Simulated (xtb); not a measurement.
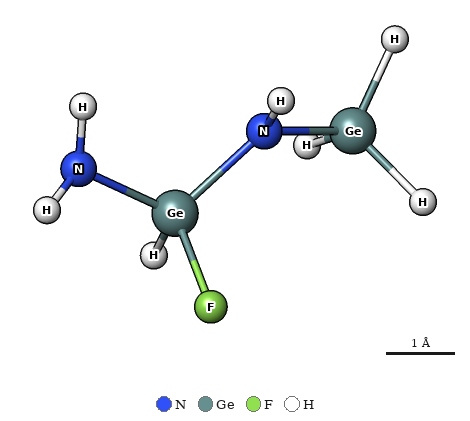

Figure 1. The input geometry (ball-and-stick view, seen at a tilt). Sticks mark near contacts. Bond lengths as drawn: F–Ge 1.77 Å, Ge–H 1.49 to 1.50 Å, Ge–N 1.80 to 1.82 Å and H–N 1.01 Å.

Ge2N2H7F: energy and gradient calculation

- system: Ge2N2H7F, SMILES [NH2][GeH]([F])[NH][GeH3]
- method: GFN0-xTB (xtb 6.7.1)

The geometry comes from this level: GFN2-xTB.

## The input (start.xyz)
```
12

N     -1.11240     1.92104     1.16718
Ge    -0.28582     0.33477     1.00281
F      1.11427     0.42084     2.08932
N      0.25184     0.03075    -0.69331
Ge     0.54810    -1.60325    -1.43382
H     -0.90822     2.46039     1.99397
H     -1.14030     2.53131     0.36452
H     -1.05455    -0.81309     1.55752
H      0.77933     0.78418    -1.10977
H      0.62721    -1.36371    -2.91024
H      1.81082    -2.25765    -0.95339
H     -0.63029    -2.44558    -1.07481
```

Run as:
```bash
xtb start.xyz --grad --json --gfn 0 --parallel 1 > start.out
```

## The program's output
```
* xtb version 6.7.1
   ID    Z sym.   atoms
    1    7 N      1, 4
    2   32 Ge     2, 5
    3    9 F      3
    4    1 H      6-12

           -------------------------------------------------
          |                Calculation Setup                |
           -------------------------------------------------

          program call               : xtb start.xyz --grad --json --gfn 0 --parallel 1
          coordinate file            : start.xyz
          omp threads                :                     1

           -------------------------------------------------
          |                 G F N 0 - x T B                 |
           -------------------------------------------------

      * Hamiltonian:
        H0-scaling (s, p, d)           2.000000    2.486800    2.270000
        zeta-weighting                 1.000000
      * Dispersion:
        s8                             2.850000
        a1                             0.800000
        a2                             4.600000
        s9                             0.000000
      * Repulsion:
        kExp                           1.500000
        rExp                           1.000000
      * Coulomb:
        alpha                          0.000000
        third order                    atomic
        anisotropic                    false
      * Polar bond correction:
        rad-shift                      0.053700
        strength                      -0.012900
        en-exp                         3.484700
        en-scale                       0.509700

          ...................................................
          :                      SETUP                      :
          :.................................................:
          :  # basis functions                  46          :
          :  # atomic orbitals                  44          :
          :  # shells                           26          :
          :  # electrons                        32          :
          :  electronic temp.          300.0000000     K    :
          :  accuracy                    1.0000000          :
          :  -> integral cutoff          0.2500000E+02      :
          :  -> integral neglect         0.1000000E-07      :
          ...................................................
  Checking positiv definite overlap ...  done.

         #    Occupation            Energy/Eh            Energy/eV
      -------------------------------------------------------------
         1        2.0000           -0.8206135             -22.3300
       ...           ...                  ...                  ...
        10        2.0000           -0.4993113             -13.5870
        11        2.0000           -0.4902136             -13.3394
        12        2.0000           -0.4620869             -12.5740
        13        2.0000           -0.4526200             -12.3164
        14        2.0000           -0.4436733             -12.0730
        15        2.0000           -0.4413982             -12.0111
        16        2.0000           -0.4408416             -11.9959 (HOMO)
        17                         -0.1983954              -5.3986 (LUMO)
        18                         -0.1808925              -4.9223
        19                         -0.1511866              -4.1140
        20                         -0.1419132              -3.8617
        21                         -0.1341232              -3.6497
       ...                                ...                  ...
        44                          1.5388963              41.8755
      -------------------------------------------------------------
                  HL-Gap            0.2424462 Eh            6.5973 eV
             Fermi-level            0.0000000 Eh            0.0000 eV

 EHT (total)                   0 d,  0 h,  0 min,  0.003 sec
 EHT setup                      ...        0 min,  0.000 sec (  2.156%)
 Coordination number            ...        0 min,  0.000 sec (  1.155%)
 EEQ model density              ...        0 min,  0.000 sec (  1.235%)
 D4 Dispersion                  ...        0 min,  0.000 sec (  3.917%)
 Integral evaluation            ...        0 min,  0.001 sec ( 31.719%)
 Cholesky factorization         ...        0 min,  0.000 sec (  1.217%)
 Zeroth order Hamiltonian       ...        0 min,  0.000 sec ( 13.448%)
 Gradient calculation           ...        0 min,  0.001 sec ( 42.693%)

         :::::::::::::::::::::::::::::::::::::::::::::::::::::
         ::                     SUMMARY                     ::
         :::::::::::::::::::::::::::::::::::::::::::::::::::::
         :: total energy             -17.783955513098 Eh    ::
         :: gradient norm              0.023947406581 Eh/a0 ::
         :: HOMO-LUMO gap              6.597296243305 eV    ::
         ::.................................................::
         :: H0 energy                -17.537801453779 Eh    ::
         :: repulsion energy           0.137083036595 Eh    ::
         :: electrostat energy        -0.380068365543 Eh    ::
         :: -> Gsolv                   0.000000000000 Eh    ::
         ::    -> Gsasa                0.000000000000 Eh    ::
         ::    -> Gshift               0.000000000000 Eh    ::
         :: dispersion energy         -0.003168730371 Eh    ::
         :: short-range corr.         -0.000000000000 Eh    ::
         :: add. restraining           0.000000000000 Eh    ::
         :: total charge               0.000000000000 e     ::
         :::::::::::::::::::::::::::::::::::::::::::::::::::::

           -------------------------------------------------
          |                Property Printout                |
           -------------------------------------------------

    * Orbital Energies and Occupations

         #    Occupation            Energy/Eh            Energy/eV
      -------------------------------------------------------------
         1        2.0000           -0.8206135             -22.3300
       ...           ...                  ...                  ...
         4        2.0000           -0.6363006             -17.3146
         5        2.0000           -0.5975546             -16.2603
         6        2.0000           -0.5645032             -15.3609
         7        2.0000           -0.5338943             -14.5280
         8        2.0000           -0.5062939             -13.7770
         9        2.0000           -0.5043524             -13.7241
        10        2.0000           -0.4993113             -13.5870
        11        2.0000           -0.4902136             -13.3394
        12        2.0000           -0.4620869             -12.5740
        13        2.0000           -0.4526200             -12.3164
        14        2.0000           -0.4436733             -12.0730
        15        2.0000           -0.4413982             -12.0111
        16        2.0000           -0.4408416             -11.9959 (HOMO)
        17                         -0.1983954              -5.3986 (LUMO)
        18                         -0.1808925              -4.9223
        19                         -0.1511866              -4.1140
        20                         -0.1419132              -3.8617
        21                         -0.1341232              -3.6497
        22                         -0.1225530              -3.3348
        23                         -0.1116594              -3.0384
        24                         -0.1043753              -2.8402
        25                         -0.1026593              -2.7935
        26                         -0.0943454              -2.5673
        27                         -0.0864087              -2.3513
       ...                                ...                  ...
        44                          1.5388963              41.8755
      -------------------------------------------------------------
                  HL-Gap            0.2424462 Eh            6.5973 eV
             Fermi-level            0.0000000 Eh            0.0000 eV

     #   Z          covCN         q      C6AA      α(0)
     1   7 N        2.554    -1.231    64.268    12.000
     2  32 Ge       3.446     0.910   171.819    23.597
     3   9 F        0.714    -0.267    12.004     3.992
     4   7 N        2.526    -1.109    56.740    11.275
     5  32 Ge       3.771     0.731   171.684    23.364
     6   1 H        0.861     0.430     0.428     1.025
     7   1 H        0.861     0.441     0.411     1.005
     8   1 H        0.940    -0.048     4.049     3.146
     9   1 H        0.863     0.410     0.461     1.064
    10   1 H        0.938    -0.088     5.143     3.545
    11   1 H        0.938    -0.095     5.389     3.630
    12   1 H        0.939    -0.084     5.014     3.501

 Mol. C6AA /au·bohr⁶  :       3095.450132
 Mol. C8AA /au·bohr⁸  :     140095.209452
 Mol. α(0) /au        :         91.143830

Wiberg/Mayer (AO) data.
largest (>0.10) Wiberg bond orders for each atom

 ---------------------------------------------------------------------------
     #   Z sym  total        # sym  WBO       # sym  WBO       # sym  WBO
 ---------------------------------------------------------------------------
     1   7 N    3.052 --     2 Ge   1.034     7 H    0.951     6 H    0.950
     2  32 Ge   3.810 --     1 N    1.034     4 N    0.941     3 F    0.878
                             8 H    0.867
     3   9 F    0.974 --     2 Ge   0.878
     4   7 N    3.042 --     5 Ge   0.984     2 Ge   0.941     9 H    0.933
     5  32 Ge   3.744 --     4 N    0.984    10 H    0.902    12 H    0.900
                            11 H    0.898
     6   1 H    0.969 --     1 N    0.950
     7   1 H    0.969 --     1 N    0.951
     8   1 H    0.979 --     2 Ge   0.867
     9   1 H    0.961 --     4 N    0.933
    10   1 H    0.969 --     5 Ge   0.902
    11   1 H    0.971 --     5 Ge   0.898
    12   1 H    0.968 --     5 Ge   0.900
 ---------------------------------------------------------------------------

Topologies differ in total number of bonds
Writing topology from bond orders to xtbtopo.mol

 dipole moment from electron density (au)
     X       Y       Z
  -0.2659   0.3634  -0.7105  total (Debye):    2.138

           -------------------------------------------------
          | TOTAL ENERGY              -17.783955513098 Eh   |
          | GRADIENT NORM               0.023947406581 Eh/α |
          | HOMO-LUMO GAP               6.597296243305 eV   |
           -------------------------------------------------

------------------------------------------------------------------------
------------------------------------------------------------------------
 total:
 *  cpu-time:     0 d,  0 h,  0 min,  0.012 sec
 * ratio c/w:     1.000 speedup
 SCF:
 *  cpu-time:     0 d,  0 h,  0 min,  0.003 sec
 * ratio c/w:     1.000 speedup
```

## Standard error
```
normal termination of xtb
```

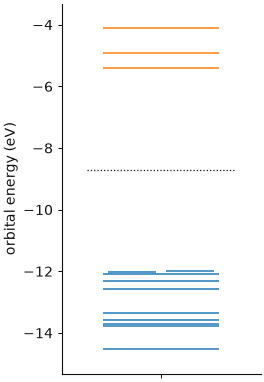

Figure 2. Orbital energies near the frontier; the dotted line parts filled from empty levels, and levels within 0.02 eV of each other stand side by side. Highest filled −12.00 eV, lowest empty −5.40 eV, 6.60 eV apart.

## Summary

```tsv
quantity	value
outcome	converged
electrons treated	32
total energy	−17.783956 hartree
dispersion energy	−0.003169 hartree
basis functions	46
largest force	0.956 eV/Å
HOMO	−12.00 eV
LUMO	−5.40 eV
dipole moment	2.14 D
hardware	1 thread of AMD EPYC (Zen 5), 450 GiB of memory available, shared host
peak memory	0.068 GiB
```
